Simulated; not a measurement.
# 2H-MoSTe bilayer, 2H (AA'): electron bands

2H-MoSTe bilayer, 2H (AA'), a = 3.358 Å in the plane. These bands were taken from an r²SCAN calculation by the program (a plane-wave cutoff of 500 eV and 18 × 18 × 1 k-points). Zero is the top of the valence band.

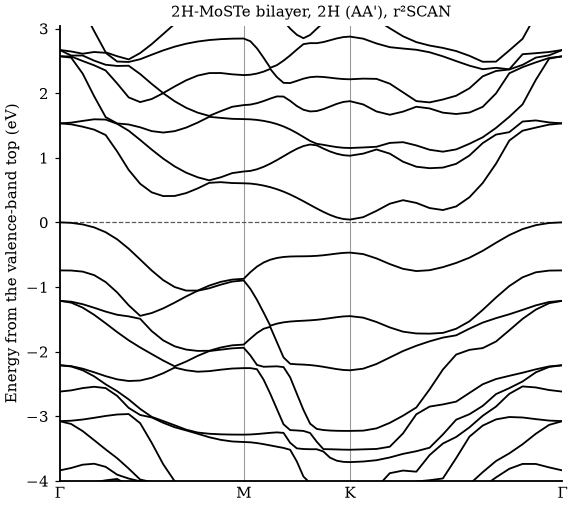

On the lines shown, the highest filled state is at Γ, the lowest empty one at K. That makes an indirect gap of 0.04 eV. Vertical transitions start at 0.51 eV, at K. Spin–orbit coupling is left out.

Run time: 64 s on 4 threads of Arm Neoverse V1, shared host (SCF, bands and DOS, r2SCAN-D4, TeMoS, 6 atoms, k-mesh 18×18×1, cutoff 500 eV).
